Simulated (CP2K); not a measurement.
# [C3HN2]− (SMILES N#C[CH-]C#N) at MNDOD

Aim: the energy change on altering one bond length of [C3HN2]− at MNDOD, from 2 runs. 

The calculation is run with CP2K 2026.2.

5 further runs of the same task are left out: 3 that didn't finish, 2 set aside as unsound or not needed.

### 1 The structure to begin with

[C3HN2]− has 6 atoms, charge -1, and is taken as a singlet. As SMILES, `N#C[CH-]C#N`. Geometry: relaxed at GFN2-xTB.

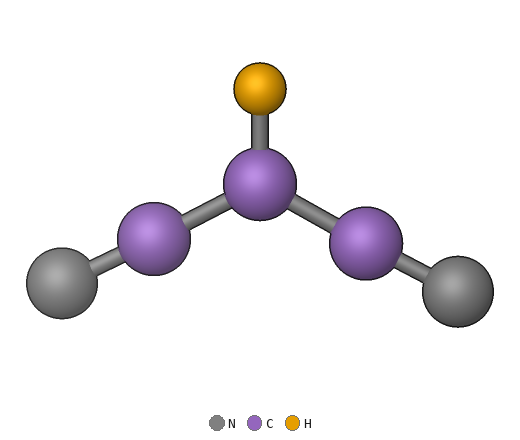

Viewed from a chosen angle; nitrogen grey, carbon purple, hydrogen amber.

### 2 Energy and forces at MNDOD

molecule.pdb reads:

```
HETATM    1 N    MOL A   1       0.976  -2.118   0.376  1.00  0.00           N
HETATM    2 C    MOL A   1       0.469  -1.067   0.359  1.00  0.00           C
HETATM    3 C    MOL A   1      -0.130   0.160   0.378  1.00  0.00           C
HETATM    4 C    MOL A   1      -0.334   0.903  -0.750  1.00  0.00           C
HETATM    5 N    MOL A   1      -0.522   1.561  -1.694  1.00  0.00           N
HETATM    6 H    MOL A   1      -0.459   0.562   1.331  1.00  0.00           H
END
```

calc.inp reads:

```
&FORCE_EVAL
  METHOD Quickstep
  &DFT
    CHARGE -1
    MULTIPLICITY 1
    &QS
      METHOD MNDOD
      EPS_DEFAULT 1.0E-10
      &SE
        &COULOMB
          CUTOFF [angstrom] 50
          RC_RANGE [angstrom] 0
        &END COULOMB
        &EXCHANGE
          CUTOFF [angstrom] 50
          RC_RANGE [angstrom] 0
        &END EXCHANGE
      &END SE
    &END QS
    &POISSON
      PERIODIC NONE
      POISSON_SOLVER ANALYTIC
    &END POISSON
    # SCF settings
    &SCF
      SCF_GUESS ATOMIC
      EPS_SCF 1.0E-06
      MAX_SCF 50
      &OT ON
        MINIMIZER DIIS
        PRECONDITIONER FULL_ALL
      &END OT
      &OUTER_SCF
        EPS_SCF 1.0E-06
        MAX_SCF 8
      &END OUTER_SCF
    &END SCF
    # extra output
    &PRINT
      &MOMENTS
        PERIODIC F
        REFERENCE COM
        MAX_MOMENT 1
      &END MOMENTS
      &MO_CUBES
        NLUMO 5
        NHOMO -1
        WRITE_CUBE F
      &END MO_CUBES
      &HIRSHFELD OFF
      &END HIRSHFELD
    &END PRINT
  &END DFT
  # atoms, cell and kinds
  &SUBSYS
    &CELL
      ABC [angstrom] 13.5 15.7 15
      PERIODIC NONE
    &END CELL
    &TOPOLOGY
      COORD_FILE_NAME molecule.pdb
      COORD_FILE_FORMAT PDB
      CONN_FILE_FORMAT OFF
      &CENTER_COORDINATES
      &END CENTER_COORDINATES
    &END TOPOLOGY
  &END SUBSYS
  &PRINT
    &FORCES ON
    &END FORCES
  &END PRINT
&END FORCE_EVAL

&GLOBAL
  PROJECT_NAME calc
  RUN_TYPE ENERGY_FORCE
  PRINT_LEVEL MEDIUM
&END GLOBAL
```

Launch:

```
OMP_NUM_THREADS=1 cp2k.psmp calc.inp > calc.out
```

The log of the run:

```text
CP2K| version string:                                       CP2K version 2026.2
[...]
 GLOBAL| Method name                                                        CP2K
[...]
 GLOBAL| Run type                                                   ENERGY_FORCE
[...]
                             - Atoms:                                          6
[...]
                             - Spherical basis functions:                     21
[...]
 Number of electrons:                                                         24
[...]
     1 OT DIIS     0.15E+00    0.0     0.46930168       -23.8744897827 -2.39E+01
[...]
    12 OT DIIS     0.15E+00    0.0     0.00000088       -29.8219933569 -3.99E-10
  *** SCF run converged in    12 steps ***
  Core-core repulsion energy [eV]:                           1321.83276368173210
  Core Hamiltonian energy [eV]:                             -1326.80913788290582
  Two-electron integral energy [eV]:                        -1613.04266880211890
  Electronic energy [eV]:                                   -2133.33047228396481
  Total energy [eV]:                                         -811.49770860223316
  Atomic reference energy [eV]:                               812.83161272071527
  Heat of formation [kcal/mol]:                                30.76056216457815
[...]
 SE_DIPOLE| Moment [Debye]          0.35603379      -0.44122535      -1.02262037
 SE_DIPOLE| Derivative [a.u.]       0.00000000       0.00000000       0.00000000
 *** WARNING in qs_scf_post_se.F:140 :: Printing of MO cube files not ***
 *** implemented for Semi-Empirical method.                           ***
 ENERGY| Total FORCE_EVAL ( QS ) energy [hartree]            -29.821993356946077
 FORCES| Atomic forces [hartree/bohr]
 FORCES|   Atom     x               y               z               |f|
 FORCES|      1  8.90661065E-03 -1.81954569E-02 -7.03644969E-05   2.02585122E-02
 FORCES|      2  1.76999218E-03 -4.66837918E-03  2.85196949E-03   5.74981447E-03
 FORCES|      3 -4.50094814E-03  5.62481566E-03  1.26572303E-02   1.45637414E-02
 FORCES|      4 -1.47229228E-03  3.09161684E-03  9.64362651E-05   3.42564435E-03
 FORCES|      5 -3.56410331E-03  1.27077777E-02 -1.88273848E-02   2.29926263E-02
 FORCES|      6 -1.13925911E-03  1.43962584E-03  3.29211328E-03   3.76940893E-03
 FORCES| Sum     1.94289029E-16  2.77555756E-16  3.88578059E-16
 FORCES| Total atomic force                                       5.15536936E-16
[...]
```

It took 1.1 s on 1 thread of Arm Neoverse N1, shared host; peak memory 0.14 GiB.

### 3 The distorted shape

molecule.pdb reads:

```
HETATM    1 N    MOL A   1       0.956  -2.044   0.263  1.00  0.00           N
HETATM    2 C    MOL A   1       0.449  -0.993   0.246  1.00  0.00           C
HETATM    3 C    MOL A   1      -0.150   0.234   0.265  1.00  0.00           C
HETATM    4 C    MOL A   1      -0.334   0.903  -0.750  1.00  0.00           C
HETATM    5 N    MOL A   1      -0.522   1.561  -1.694  1.00  0.00           N
HETATM    6 H    MOL A   1      -0.480   0.637   1.218  1.00  0.00           H
END
```

job.inp reads:

```
&GLOBAL
   PROJECT_NAME job
   RUN_TYPE ENERGY_FORCE
   PRINT_LEVEL MEDIUM
&END GLOBAL

&FORCE_EVAL
   METHOD Quickstep
   &DFT
      CHARGE -1
      # Quickstep
      &QS
         METHOD MNDOD
         EPS_DEFAULT 1.0E-10
         &SE
            &COULOMB
               CUTOFF [angstrom] 50
               RC_RANGE [angstrom] 0
            &END COULOMB
            &EXCHANGE
               CUTOFF [angstrom] 50
               RC_RANGE [angstrom] 0
            &END EXCHANGE
         &END SE
      &END QS
      # no periodic images
      &POISSON
         PERIODIC NONE
         POISSON_SOLVER ANALYTIC
      &END POISSON
      &SCF
         SCF_GUESS ATOMIC
         EPS_SCF 1.0E-06
         MAX_SCF 50
         &OT
            MINIMIZER DIIS
            PRECONDITIONER FULL_ALL
         &END OT
         &OUTER_SCF
            EPS_SCF 1.0E-06
            MAX_SCF 8
         &END OUTER_SCF
      &END SCF
      &PRINT
         &MOMENTS
            PERIODIC F
            REFERENCE COM
            MAX_MOMENT 1
         &END MOMENTS
         &MO_CUBES
            NLUMO 5
            NHOMO -1
            WRITE_CUBE F
         &END MO_CUBES
         &HIRSHFELD OFF
         &END HIRSHFELD
      &END PRINT
   &END DFT
   # structure
   &SUBSYS
      # box in angstrom
      &CELL
         ABC 13.5 15.6 14.9
         PERIODIC NONE
      &END CELL
      &TOPOLOGY
         COORD_FILE_NAME molecule.pdb
         COORD_FILE_FORMAT PDB
         CONN_FILE_FORMAT OFF
         &CENTER_COORDINATES
         &END CENTER_COORDINATES
      &END TOPOLOGY
   &END SUBSYS
   &PRINT
      &FORCES ON
      &END FORCES
   &END PRINT
&END FORCE_EVAL
```

Launch:

```
OMP_NUM_THREADS=1 cp2k.psmp -i job.inp > job.out 2>&1
```

The log of the run:

```text
CP2K| version string:                                       CP2K version 2026.2
[...]
 GLOBAL| Method name                                                        CP2K
[...]
 GLOBAL| Run type                                                   ENERGY_FORCE
[...]
                             - Atoms:                                          6
[...]
                             - Spherical basis functions:                     21
[...]
 Number of electrons:                                                         24
[...]
     1 OT DIIS     0.15E+00    0.0     0.47334935       -23.7042778659 -2.37E+01
[...]
    13 OT DIIS     0.15E+00    0.0     0.00000053       -29.7887215886 -1.33E-10
  *** SCF run converged in    13 steps ***
  Core-core repulsion energy [eV]:                           1351.07773763593150
  Core Hamiltonian energy [eV]:                             -1329.66224562034267
  Two-electron integral energy [eV]:                        -1664.01565952025612
  Electronic energy [eV]:                                   -2161.67007538047073
  Total energy [eV]:                                         -810.59233774453912
  Atomic reference energy [eV]:                               812.83161272071527
  Heat of formation [kcal/mol]:                                51.63891178822551
[...]
 SE_DIPOLE| Moment [Debye]          0.17053238       0.08041856      -1.50459172
 SE_DIPOLE| Derivative [a.u.]       0.00000000       0.00000000       0.00000000
 *** WARNING in qs_scf_post_se.F:140 :: Printing of MO cube files not ***
 *** implemented for Semi-Empirical method.                           ***
 ENERGY| Total FORCE_EVAL ( QS ) energy [hartree]            -29.788721588651320
 FORCES| Atomic forces [hartree/bohr]
 FORCES|   Atom     x               y               z               |f|
 FORCES|      1  7.30710850E-03 -1.47407200E-02 -6.08830406E-04   1.64636975E-02
 FORCES|      2  1.01500587E-02 -2.42286380E-02  1.10180988E-02   2.84859455E-02
 FORCES|      3  2.44662724E-02 -1.02745406E-01  1.82681868E-01   2.11016307E-01
 FORCES|      4 -3.26873634E-02  1.15072415E-01 -1.66508855E-01   2.05025177E-01
 FORCES|      5 -7.85355769E-03  2.77317628E-02 -4.05130642E-02   4.97195877E-02
 FORCES|      6 -1.38251857E-03 -1.08941416E-03  1.39307835E-02   1.40415423E-02
 FORCES| Sum    -2.77555756E-17 -3.88578059E-16  3.33066907E-16
 FORCES| Total atomic force                                       5.12539603E-16
[...]
```

It took 1.1 s on 1 thread of Arm Neoverse N1, shared host; peak memory 0.14 GiB.

### 4 Summary of results

Level: MNDOD.

| quantity | value |
| --- | --- |
| first shape: total energy | -29.82199 Eh |
| first shape: heat of formation at this unrelaxed shape | 30.8 kcal/mol |
| first shape: largest force on an atom | 1.182 eV/Å |
| distorted shape: total energy | -29.78872 Eh |
| distorted shape: heat of formation at this unrelaxed shape | 51.6 kcal/mol |
| distorted shape: largest force on an atom | 10.851 eV/Å |
| energy change with the C3–C4 bond shortened from 1.366 to 1.229 Å | 0.905 eV |

In words: With the C3–C4 bond shortened from 1.366 to 1.229 Å the energy rises by 0.91 eV (20.9 kcal/mol). The first shape isn't relaxed at this level, so the change isn't measured from a minimum. The largest force (first shape) is 1.18 eV/Å: the shape isn't a stationary point for this species at this level.
